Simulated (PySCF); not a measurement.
**Excited-state calculation of C5H10Cl2**

C5H10Cl2 (1,2-dichloropentane), computed with TDDFT PBE0/def2-SVPD, vertical, gas phase, core orbitals frozen in the response (PySCF 2.14.0).

The geometry comes from this level: GFN2-xTB.

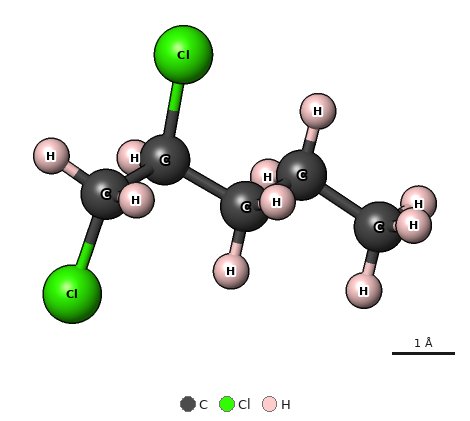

*The input geometry (ball-and-stick view, seen at a tilt).*

Bond lengths as drawn: C–C 1.52 to 1.53 Å, C–Cl 1.78 to 1.79 Å and C–H 1.09 Å.

Input file:
```
{"job": {"kind": "uv", "xc": "PBE0", "basis": "def2-SVPD", "nstates": 6, "ntriplets": 2}, "charge": 0, "multiplicity": 1}
C      2.463169    -0.613004    -0.057662
C      1.320253     0.393573    -0.042998
C     -0.006235    -0.278424     0.304637
C     -1.186188     0.679610     0.237726
Cl    -1.018443     1.947754     1.496045
C     -2.522799     0.001399     0.487774
Cl    -2.897344    -1.125497    -0.840123
H      2.279759    -1.387382    -0.799209
H      3.400785    -0.120002    -0.301110
H      2.567771    -1.087746     0.915174
H      1.531447     1.176187     0.687276
H      1.239038     0.865654    -1.024518
H     -0.196206    -1.089194    -0.402639
H      0.052154    -0.709103     1.306562
H     -1.200367     1.206054    -0.720413
H     -3.332884     0.729930     0.525492
H     -2.500907    -0.577781     1.411356
```

The first line tells a small driver script what to run in PySCF; the rest is the geometry in Å.

Command:
```bash
OMP_NUM_THREADS=1 python <driver script> task.json out
```

The program's output:
```
coarse grid: 14880 points
cycle   1  E = -1115.8582846371  dE =  5.111e-01  |g| = 3.724e-01  |ddm| = 5.658e+00
cycle   2  E = -1115.8477173622  dE =  1.057e-02  |g| = 4.401e-01  |ddm| = 1.567e+00
cycle   3  E = -1115.8969755787  dE = -4.926e-02  |g| = 5.776e-02  |ddm| = 8.376e-01
cycle   4  E = -1115.8976837513  dE = -7.082e-04  |g| = 2.508e-02  |ddm| = 1.648e-01
cycle   5  E = -1115.8978394384  dE = -1.557e-04  |g| = 6.302e-03  |ddm| = 6.124e-02
cycle   6  E = -1115.8978501008  dE = -1.066e-05  |g| = 1.011e-03  |ddm| = 1.527e-02
cycle   7  E = -1115.8978503348  dE = -2.340e-07  |g| = 3.591e-04  |ddm| = 2.403e-03
final grid: 133256 points
cycle   8  E = -1116.0187405354  dE = -5.107e-05  |g| = 7.898e-03  |ddm| = 1.542e-01
cycle   9  E = -1116.0187347577  dE =  5.778e-06  |g| = 9.183e-03  |ddm| = 3.163e-02
cycle  10  E = -1116.0187569293  dE = -2.217e-05  |g| = 1.122e-03  |ddm| = 1.698e-02
cycle  11  E = -1116.0187572549  dE = -3.256e-07  |g| = 2.325e-04  |ddm| = 2.747e-03
cycle  12  E = -1116.0187572674  dE = -1.250e-08  |g| = 7.229e-05  |ddm| = 5.516e-04
cycle  13  E = -1116.0187572687  dE = -1.329e-09  |g| = 1.266e-05  |ddm| = 1.833e-04
cycle  14  E = -1116.0187572688  dE = -3.956e-11  |g| = 3.007e-06  |ddm| = 3.310e-05
```

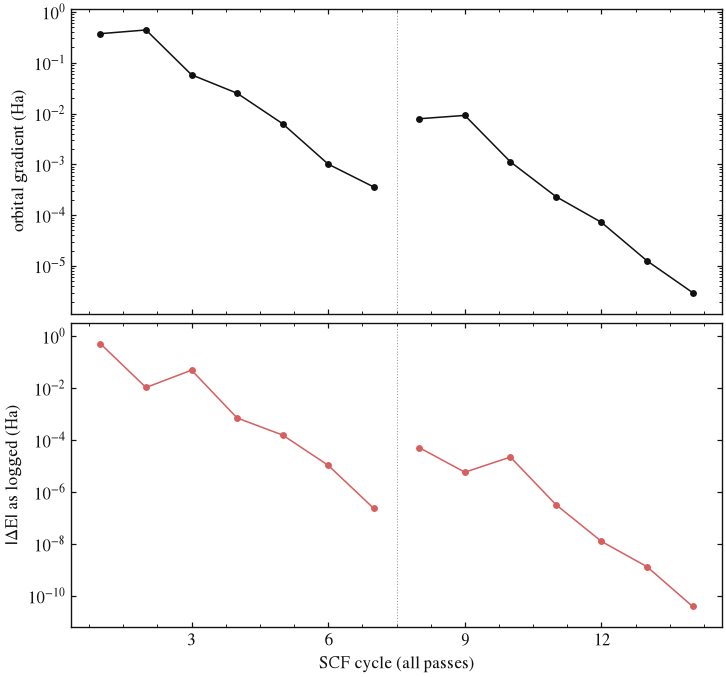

*Convergence of the self-consistent field: orbital gradient and size of the energy change against the SCF cycle. The dotted line marks the change from a coarse to the final integration grid.*

The first 7 cycles use a coarse grid, the final grid takes over at cycle 8, and the field converges after 14 cycles in all.

```
converged SCF energy = -1116.0187572688

Static polarisability (au): isotropic 89.924, principal 74.089 94.535 101.147

Singlet excitations
state   eV       nm        f      main configurations
  1   7.1513    173.4   0.02484   H->L 0.92
  2   7.2642    170.7   0.00680   H-1->L 0.70, H-2->L 0.17
  3   7.3097    169.6   0.00049   H-2->L 0.70, H-1->L 0.17
  4   7.5755    163.7   0.00081   H-3->L 0.64, H->L+1 0.23
  5   7.9985    155.0   0.00821   H->L+1 0.72, H-3->L 0.22
  6   8.0620    153.8   0.00552   H-1->L+1 0.72, H-2->L+1 0.16

Triplet excitations (Tamm-Dancoff, eV): 6.5057 6.6006
```

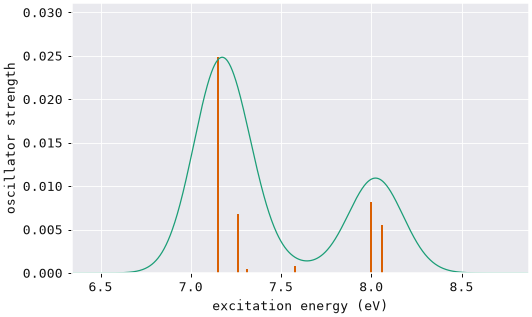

*Computed excitations as sticks (degenerate states added up, dark ones marked on the axis), with a Gaussian envelope of 0.35 eV full width at half maximum, scaled to the tallest.*

Of the 6 states the lowest lies at 7.15 eV (f = 0.025); the strongest line is at 7.15 eV, or 173 nm (f = 0.025).

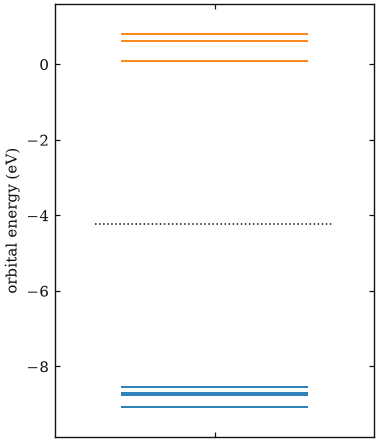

*Orbital energies near the frontier; the dotted line parts filled from empty levels, and levels within 0.02 eV of each other stand side by side.*

Highest filled −8.56 eV, lowest empty 0.07 eV, 8.63 eV apart.

Results in brief:

```json
{"quantity": "outcome", "value": "converged"}
{"quantity": "total energy", "value": "−1116.018757 hartree"}
{"quantity": "HOMO", "value": "−8.56 eV"}
{"quantity": "LUMO", "value": "0.07 eV"}
{"quantity": "dipole moment", "value": "0.75 D"}
{"quantity": "mean polarisability", "value": "89.92 a.u."}
{"quantity": "lowest singlet excitation", "value": "7.15 eV"}
{"quantity": "hardware", "value": "1 CPU thread, shared host"}
{"quantity": "wall time", "value": "47 s"}
{"quantity": "peak memory", "value": "0.92 GiB"}
```

Hardware used: one thread of Intel Xeon Platinum 8488C. The machine was shared with other jobs.
